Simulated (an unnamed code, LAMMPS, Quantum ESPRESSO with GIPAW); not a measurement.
# B14Ca3O24: predicting 43Ca parameters site by site

The model is a borate glass of 41 atoms, B14Ca3O24, relaxed by DFT.

```
B Ca O
1.0
     8.51147   -0.03635    0.12925
    -0.03635    7.70894    0.01402
     0.12925    0.01402    7.35113
B Ca O
14 3 24
Direct
  0.68857 0.62066 0.61504
  0.68017 0.62978 0.99376
  0.86853 0.14253 0.95201
  0.48271 0.81912 0.48569
  0.59632 0.32680 0.45953
  0.41150 0.11062 0.65669
  0.48815 0.83986 0.13094
  0.01570 0.12686 0.63728
  0.87492 0.84570 0.12268
  0.63178 0.30817 0.11079
  0.23212 0.40885 0.16166
  0.16196 0.40290 0.50931
  0.38426 0.13385 0.00166
  0.90611 0.85593 0.47225
  0.19879 0.01230 0.31893
  0.41880 0.49100 0.82482
  0.98382 0.50067 0.88441
  0.95388 0.20075 0.79223
  0.83158 0.68003 0.09144
  0.37694 0.96411 0.10234
  0.80596 0.27283 0.05037
  0.50389 0.77588 0.30683
  0.49054 0.26142 0.60398
  0.60000 0.24360 0.29799
  0.32494 0.10408 0.81475
  0.26285 0.23304 0.12437
  0.40111 0.97327 0.52899
  0.72798 0.57721 0.80283
  0.87216 0.96897 0.98782
  0.57387 0.77737 0.98857
  0.68482 0.46561 0.50218
  0.53297 0.21417 0.98343
  0.17286 0.49283 0.66116
  0.21098 0.46265 0.34160
  0.94444 0.89703 0.28698
  0.21625 0.52655 0.02930
  0.99749 0.95401 0.59297
  0.09834 0.22672 0.50910
  0.53238 0.71305 0.62011
  0.60014 0.49028 0.08734
  0.80462 0.73848 0.52615
```

Atoms are numbered through the whole cell, in this order.

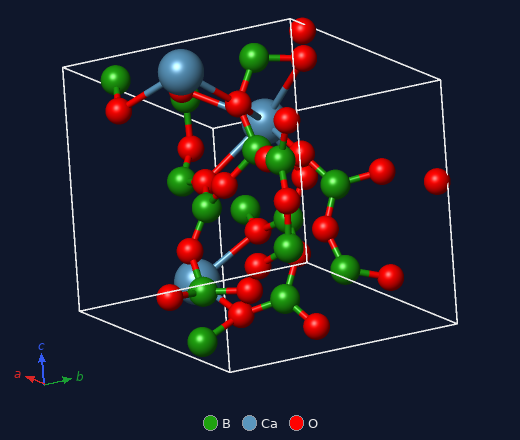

The relaxed model (boron green, calcium blue, oxygen red). Bonds to atoms that aren't drawn are left out. Some periodic images of atoms are drawn too.

```
atom  surroundings  mean bond (Å)
Ca15         Ca[6]          2.358
Ca16         Ca[8]          2.543
Ca17         Ca[6]          2.388
```

Estimate the calculated NMR parameters of the sites listed (PBE; shieldings by GIPAW, field gradients by a separate PAW run).

σ_iso holds no macroscopic shape term. C_Q is for 43Ca.

```
atom  σ_iso (ppm)  span (ppm)  C_Q (MHz)   η_Q
Ca15         1063         110       4.83  0.22
Ca16         1118          87      -2.93  0.52
Ca17         1080         118       5.68  0.90
```

A cell this small, quenched at 10 K/ps, samples local units but gives no reliable shares of them. Strain and the lack of motion tend to raise the couplings of tetrahedral and modifier sites above measured ones. The response used a single k-point, (¼, ¼, ¼). In tests on three oxide cells of about 25 atoms that left errors of 1 to 3.5 ppm on Si and Al, under 1 ppm on B, Li and H and 5 to 12 ppm on O (r.m.s., against a shifted 2×2×2 mesh); other nuclei were not tested. Spans missed by up to 10 ppm on Si and Al and by tens of ppm on O, so none are given for anions.

Wall times in the study that this comes from, which may hold more runs than are used here (PBE, Ca3B14O24, 41 atoms), on shared hosts:

| program | run | k-mesh | cutoff | hardware | wall time |
| --- | --- | --- | --- | --- | --- |
| unnamed code | SCF and fields at the nuclei | 2×2×2 | 420 eV | 4 threads of Arm Neoverse V1 | 23 s |

Each time is that of one step. Some steps read the files of earlier runs, which need not all be listed here.

[Logs are printed without paths, hosts, clocks, repeated set-up lines and the standing remarks that a program may print on its own settings, such as how far it seeks lower states.]

[Hosts, paths, dates, database ids (printed as entryN), source tags and the programs' standing remarks are cut or masked in the printed files.]

[Where a shifted k mesh is named, it is that of the shielding runs; field gradients and relaxations by the unnamed code can have run on the unshifted mesh.]

[This study's Quantum ESPRESSO runs used a patched development version (8.0dev).]
